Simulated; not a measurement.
# C2H8FNO2Si: what the fields show

Input file:

```
crystal:
  periodic: [false, false, false]
  atoms:
    - { symbol: C, position_ang: [1.503, -1.713, -0.7018] }
    - { symbol: O, position_ang: [0.7302, -0.6547, -1.3961] }
    - { symbol: C, position_ang: [-0.3451, -0.1008, -0.6381] }
    - { symbol: O, position_ang: [-1.1243, -1.0714, -0.1728] }
    - { symbol: F, position_ang: [-1.0324, 0.6469, -1.502] }
    - { symbol: "N", position_ang: [0.1904, 0.7564, 0.4062] }
    - { symbol: Si, position_ang: [-0.7549, 1.6766, 1.4248] }
    - { symbol: H, position_ang: [0.8535, -2.5138, -0.5114] }
    - { symbol: H, position_ang: [2.27, -1.9848, -1.3245] }
    - { symbol: H, position_ang: [1.9009, -1.2912, 0.2366] }
    - { symbol: H, position_ang: [-1.883, -1.0563, -0.8441] }
    - { symbol: H, position_ang: [0.8471, 1.3711, -0.0567] }
    - { symbol: H, position_ang: [-1.5806, 2.6609, 0.5676] }
    - { symbol: H, position_ang: [-1.7173, 0.8168, 2.2146] }
    - { symbol: H, position_ang: [0.1206, 2.4066, 2.327] }
basis:
  gaussian: { orbitals: "6-31G*" }
hamiltonian:
  xc: pbe
  dispersion: d4
relax:
  f_tol: 0.02
  max_steps: 40
scf:
  lower_state_search: "off"
output:
  orbitals: {}
```

Command:

```sh
dft run input.yaml --threads 2 --pin off --max-ram 3072MiB --backend cpu --events-out ev --progress --plain --runs-dir out
```

The fields are those of the run's last geometry, not of the input's.

Method: RKS PBE-D4/6-31G* in the program.

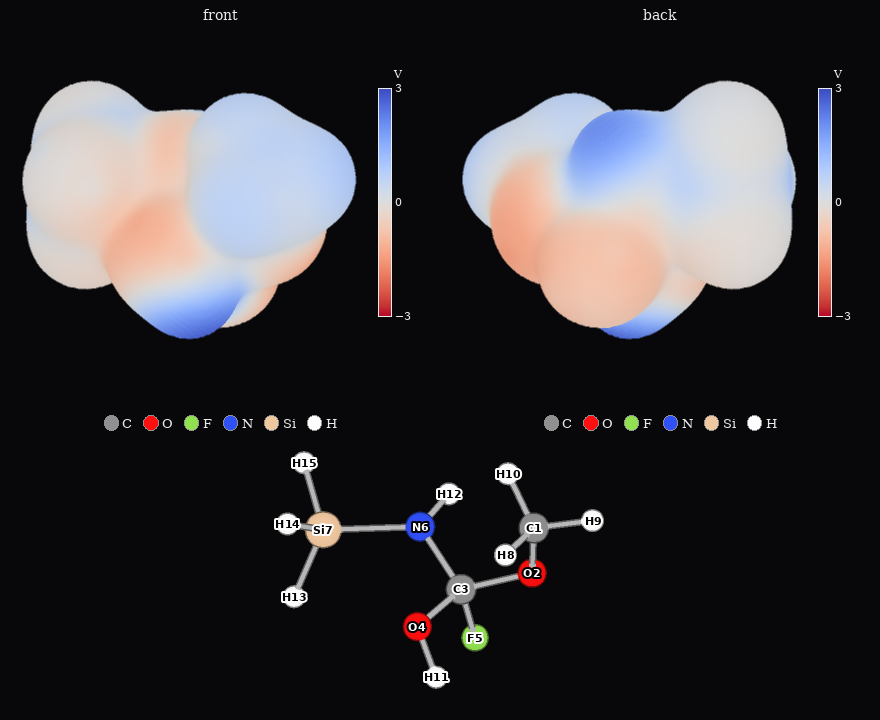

Figure 1. The electrostatic potential painted on the density surface at 0.002 e/bohr³, seen from the front and from behind; the colour scale runs from red (negative) to blue (positive). The bare structure is drawn below in the same view.

Question: Which sites attract a positive test charge, and which a negative one?

Answer: A positive charge is drawn to the negative regions and a negative charge to the positive ones. The most negative region (about −1.3 V) lies over O2, the most positive (about +2.5 V) over H11. O2 is a likely acceptor of a hydrogen bond.

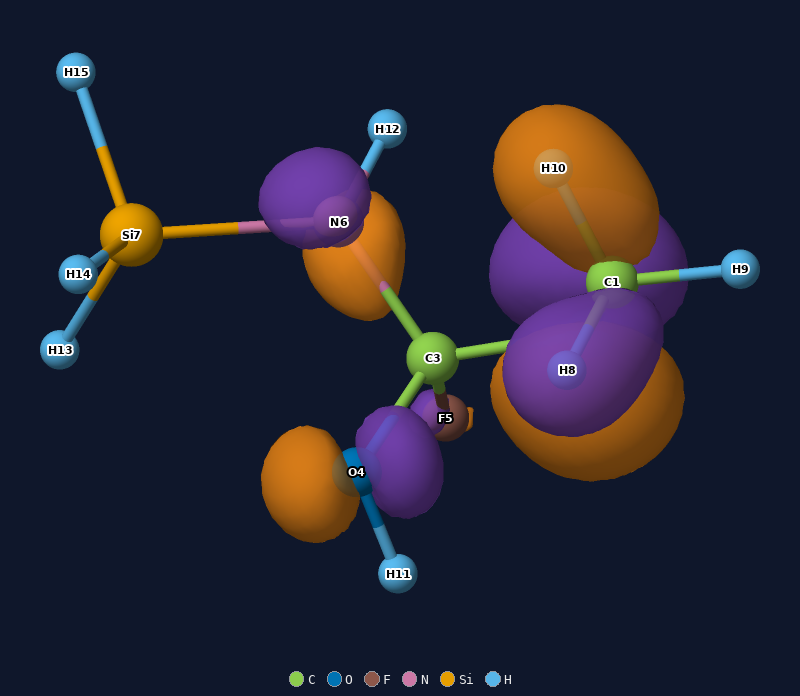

Figure 2. The HOMO−1 at ±0.15 Å⁻³ᐟ² (orange and purple are the two phases), seen at a tilt.

Question: Describe this orbital and give its energy.

Answer: It lies mainly on O2 (about 55 %), C1 (about 10 %) and O4 (about 5 %). Its energy is −6.35 eV.

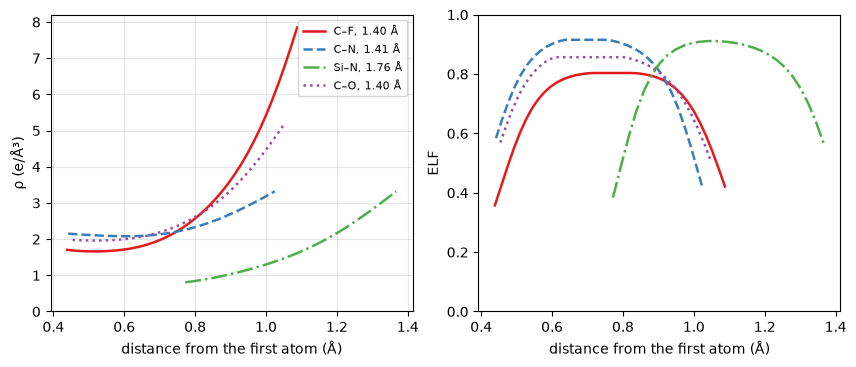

Figure 3. Total electron density and ELF along straight lines between neighbouring atoms. The curves leave out the atomic cores.

Question: Compare the contacts.

Answer: C–F (1.40 Å): the density is about 2 e/Å³ at the midpoint, with its minimum of 1.7 e/Å³ about 0.5 Å from C; the ELF peaks at about 0.80 between the atoms; a shared but strongly polarised pair.
C–N (1.41 Å): ρ at the midpoint is about 2.1 e/Å³; the ELF peaks at about 0.90 between the atoms; a shared electron pair.
Si–N (1.76 Å): ρ at the midpoint is about 0.99 e/Å³; the ELF peaks at about 0.90 between the atoms (a shared but strongly polarised pair).
C–O (1.40 Å): ρ at the midpoint is about 2.2 e/Å³, with its minimum of 2 e/Å³ about 0.5 Å from C; the ELF peaks at about 0.85 between the atoms (a shared but strongly polarised pair).

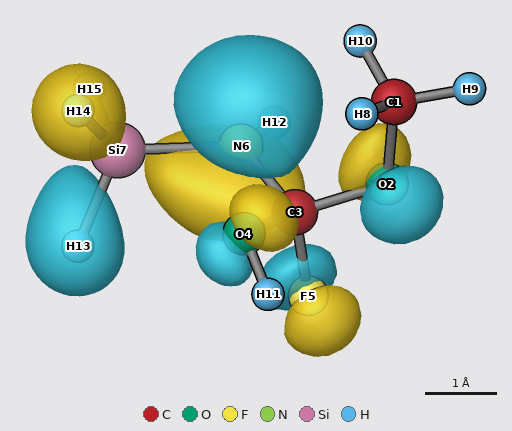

Figure 4. The HOMO at ±0.1 Å⁻³ᐟ² (yellow and cyan are the two phases), seen at a tilt.

Question: Describe this orbital and give its energy.

Answer: Its weight (Hirshfeld) is mainly on N6 (about 55 %), F5 (about 5 %) and O2 (about 5 %). Its energy is −6.01 eV.

Cost: the PBE-D4/6-31G* relaxation behind this (15 atoms in its input) took 72 s on 2 threads of Arm Neoverse N1, with a peak memory of 0.18 GiB. The host was shared, and the program was a development build.
